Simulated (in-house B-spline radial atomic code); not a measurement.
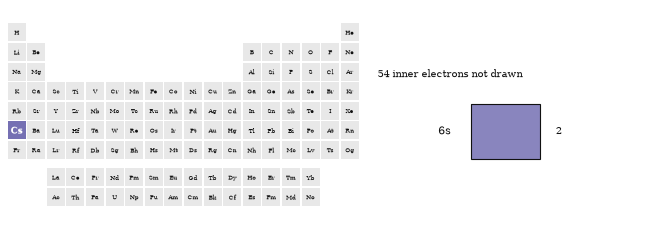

Left, the place of caesium in the periodic table; right, the outer shells of the closed core: a box for each of the 2l + 1 orbitals, shaded by the share of the shell that is filled, with the electron count at the right.

Many-body perturbation calculation, with input and output: Cs⁻

- system: Cs⁻, core [Xe] 6s2.
- method: relativistic RPA (time-dependent Dirac-Hartree-Fock) and second-order many-body perturbation theory, no-pair Dirac-Coulomb, closed shell, B-spline basis (in-house B-spline radial atomic code)

## Input file
```
basis_form = 2
Z = 55
core_configuration = [Xe] 6s2
rms_radius = 4.8041
mass_number = 133
speed_of_light = 13703.5999084
```

Hardware: 1 CPU thread, shared host.

Launched within a batch (the task file carries these settings):
```bash
python <driver script> task.json out
```

The program writes its results to a structured record and prints no log; tables and figures of this report are taken from that record.

## Outcome

```
quantity                value
 outcome  ended with an error
```

## What went wrong

The run ended with an error; the driver noted: error: ZeroDivisionError('float division by zero').
